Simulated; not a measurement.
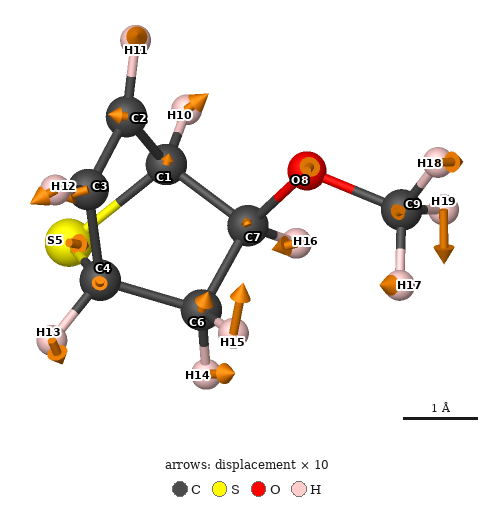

A constrained relaxation of C₇H₁₀OS. The starting structure is drawn; orange arrows show the displacements, 10 times their true length. The two geometries are superimposed by the best rigid fit.

A ball-and-stick model, seen face on.

The reaction that was planned forms C1–C6, C4–C7 (atoms numbered from 1 in input order).

These are results of RKS PBE0-D4/def2-SVP, not measurements. (held fixed: the distance between atoms 1 (C) and 6 (C), the distance between atoms 4 (C) and 7 (C), counting from 1; force threshold 0.08 eV/Å; at most 120 steps)

Atoms of which element are displaced furthest, and by how much?

Hydrogen: up to 0.080 Å, against 0.047 Å for sulfur.

What happened in the run?

The optimiser took 3 steps. The largest move after the best rigid fit is that of H15, 0.080 Å. Largest moves by element: H 0.080 Å, S 0.047 Å, C 0.047 Å, O 0.041 Å. Near-neighbour distances that change, for instance: C2–H11 1.071 → 1.091 Å, C9–H18 1.087 → 1.101 Å, C7–O8 1.431 → 1.419 Å, O8–C9 1.403 → 1.393 Å.

Run time: the PBE0-D4/def2-SVP run behind this (19 atoms in its input) took 12 s of wall time on one NVIDIA H100 GPU, with 2 threads (processor not recorded). The GPU was shared, so the time is rough. The program was a development build.
